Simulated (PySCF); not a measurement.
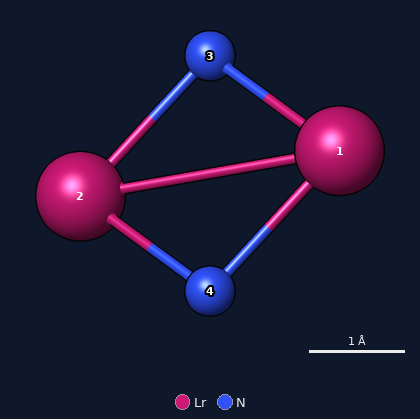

*The structure as given in the input (ball-and-stick view, seen at a tilt; atoms are numbered from 1 in the order of the input). Sticks mark near contacts.*

# Run report: Lr$_{2}$N$_{2}$, single-point calculation

Lr$_{2}$N$_{2}$ (Lr2(N)2), computed with RKS B3LYP, Lr Stuttgart RSC 1997 with ECP60, N def2-SVP; non-relativistic Hamiltonian with a scalar-relativistic core potential; density fitting (PySCF 2.14.0).

It belongs to a series of runs on one base structure; here: singlet excitations, Tamm-Dancoff B3LYP.

**Input file**
```python
mol = gto.M(atom='''
Lr     0.00000     0.00000     1.46988
Lr    -0.00000    -0.00000    -1.46988
N      1.37632    -0.00000    -0.00000
N     -1.37632     0.00000     0.00000''',
    basis={'Lr': 'Stuttgart RSC 1997', 'N': 'def2-SVP'},
    ecp={'Lr': 'Stuttgart RSC 1997'},
    charge=0, spin=0)
mf = dft.RKS(mol, xc='B3LYP')
mf.grids.atom_grid = (50, 194)  # f atoms: at least (60, 302), unpruned
mf = mf.density_fit()  # Lr AutoAux, N def2-universal-JKFIT
mf.conv_tol = 1e-08; mf.max_cycle = 55
mf.kernel(dm0)
```

The script is an equivalent of the set-up of the self-consistent field. The run itself was carried out by a driver, which started from the orbitals of the step before it where there was one and computed the further properties.

Hardware: 4 threads of AMD EPYC (Zen 5), 192 GiB of memory available, shared host.

Launched with:
```bash
OMP_NUM_THREADS=4 python <driver script>
```

**What the program printed**
```
init E= -2126.82966033694
  HOMO = -0.159002148613947  LUMO = -0.0885772076862779  gap/eV = 1.91636
cycle= 1 E= -2126.83075148166  delta_E= -0.00109  |g|= 0.261  |ddm|= 0.337
  HOMO = -0.159094467770622  LUMO = -0.0906418544558534  gap/eV = 1.86269
cycle= 2 E= -2126.8116185602  delta_E= 0.0191  |g|= 0.784  |ddm|= 0.429
  HOMO = -0.165513513129724  LUMO = -0.0929966594551956  gap/eV = 1.97328
cycle= 3 E= -2126.83231564036  delta_E= -0.0207  |g|= 0.121  |ddm|= 0.31
  HOMO = -0.163940230216458  LUMO = -0.0914070752840139  gap/eV = 1.97373
cycle= 4 E= -2126.83313380497  delta_E= -0.000818  |g|= 0.0124  |ddm|= 0.0648
  HOMO = -0.162819761942878  LUMO = -0.091366317441004  gap/eV = 1.94435
cycle= 5 E= -2126.8331555553  delta_E= -2.18e-05  |g|= 0.00797  |ddm|= 0.0169
  HOMO = -0.163357299031713  LUMO = -0.091477360492096  gap/eV = 1.95595
cycle= 6 E= -2126.83316941094  delta_E= -1.39e-05  |g|= 0.00109  |ddm|= 0.00789
  HOMO = -0.163273890659831  LUMO = -0.0914532540719435  gap/eV = 1.95434
cycle= 7 E= -2126.83316964048  delta_E= -2.3e-07  |g|= 0.000196  |ddm|= 0.00146
  HOMO = -0.163286909374364  LUMO = -0.0914527310599453  gap/eV = 1.95471
cycle= 8 E= -2126.83316965068  delta_E= -1.02e-08  |g|= 4.57e-05  |ddm|= 0.000242
  HOMO = -0.163291168218649  LUMO = -0.0914555312192569  gap/eV = 1.95475
cycle= 9 E= -2126.8331696508  delta_E= -1.21e-10  |g|= 3.25e-05  |ddm|= 9.26e-05
  HOMO = -0.163289808042748  LUMO = -0.0914551637464065  gap/eV = 1.95472
```

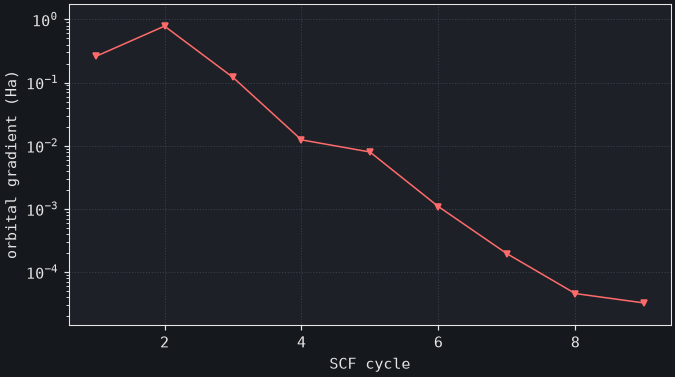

*Convergence of the self-consistent field: orbital gradient against the SCF cycle.*

The residual comes down, with one marked jump up, by a factor of about 3, at step 2.

```
Extra cycle  E= -2126.83316964699  delta_E= 3.81e-09  |g|= 0.000132  |ddm|= 0.000131
converged SCF energy = -2126.83316964699
```

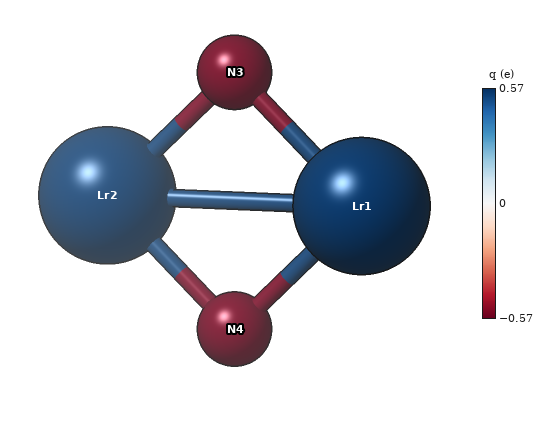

*Mulliken charges, as the colour of each atom (ball-and-stick view, seen at a tilt; atoms are numbered from 1 in the order of the input).*

By element: Lr +0.54 and N −0.54 e.

**Key numbers**

| quantity | value |
| --- | --- |
| outcome | converged |
| total energy | −2126.833170 hartree |
| HOMO | −4.44 eV |
| LUMO | −2.49 eV |
| dipole moment | 0.00 D |
| wall time | 69 s (CPU time 4.6 min) |
| peak memory | 2.6 GiB |
